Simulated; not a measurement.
HF···C$_{2}$H$_{2}$Cl$_{2}$

Input file:

```
crystal:
  periodic: [false, false, false]
  atoms:
    - {symbol: F, position_ang: [1.189796, -2.129568, -0.367841]}
    - {symbol: C, position_ang: [0.173351, 0.858625, -0.285656]}
    - {symbol: Cl, position_ang: [-0.452426, 1.293763, -1.807621]}
    - {symbol: H, position_ang: [1.221462, 1.088307, -0.139373]}
    - {symbol: C, position_ang: [-0.530888, 0.295958, 0.692193]}
    - {symbol: Cl, position_ang: [-2.185787, -0.091351, 0.599133]}
    - {symbol: H, position_ang: [-0.059425, 0.064534, 1.639220]}
    - {symbol: H, position_ang: [0.643817, -1.380269, -0.330156]}
basis:
  gaussian: {orbitals: def2-TZVPP}
hamiltonian: {xc: pbe0, dispersion: d4}
output: {orbitals: {seedname: orbitals}}
```

Command:

```sh
dft run in.yaml --threads 4 --pin off --events-out ev --progress --plain --max-ram 9574MiB
```

The product side of a reaction path; geometry: PBE0-D4/def2-TZVP.

All numbers below come from RKS PBE0-D4/def2-TZVPP.

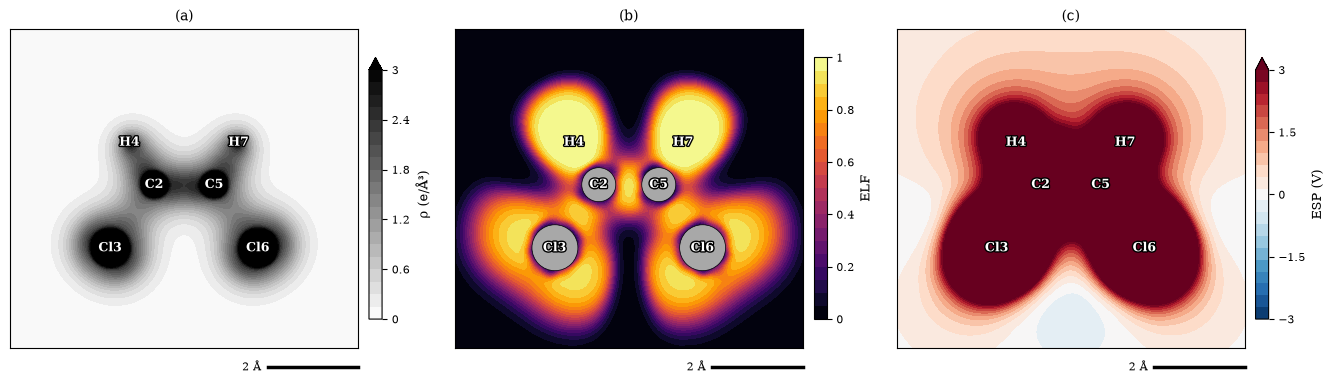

Figure 1. (a) electron density; (b) ELF; (c) electrostatic potential on the plane of atoms Cl6, C5 and H7. Grey discs cover the atomic cores in the ELF map.

**Describe what can be read from this map.**

The section cuts through C, Cl and H sites.
C–C (1.33 Å): ρ is about 2.4 e/Å³ halfway; the ELF peaks at about 0.90 between the atoms; a short, multiple covalent bond.
C–Cl (1.70 Å): ρ at the midpoint is about 1.5 e/Å³; the ELF peaks at about 0.90 between the atoms; localised, covalent bonding.
C–H (1.08 Å): ρ is about 2.1 e/Å³ halfway; the ELF climbs to about 1 towards the hydrogen, as it does in any bond to H; an ordinary covalent bond to hydrogen.
The ELF also peaks beside Cl6 and Cl3, away from the bonds: lone-pair regions.
Outside the dense part of the complex the potential is most negative (−0.3 V) near Cl3 and Cl6.

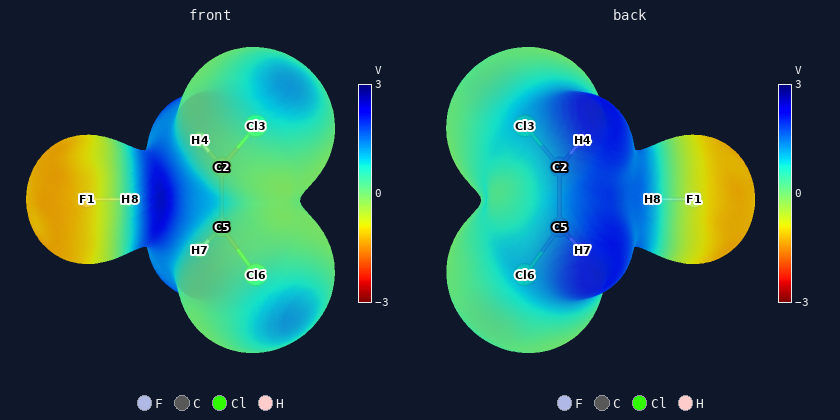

Figure 2. The molecular electrostatic potential painted on the density surface at 0.004 e/bohr³, seen from the front and from behind; red is negative and blue positive.

**Where is the surface potential most negative and most positive?**

The most negative region (about −1.4 V, or −32 kcal/mol for a unit charge) lies over F1, the most positive (about +2.4 V, or +55 kcal/mol for a unit charge) over H4, H7 and H8. Cl3 shows a σ-hole: about +1.3 V, or +30 kcal/mol for a unit charge at the tip opposite its bond, against about 0.0 V on its flanks. Cl6 shows a σ-hole: about +1.3 V, or +30 kcal/mol for a unit charge at the tip opposite its bond, against about 0.0 V on its flanks.

Timing: the PBE0-D4/def2-TZVPP run behind this (8 atoms in its input) needed 0.85 s of wall time on 4 threads of AMD EPYC 9R45. The host was shared with other jobs. The program was a development build.
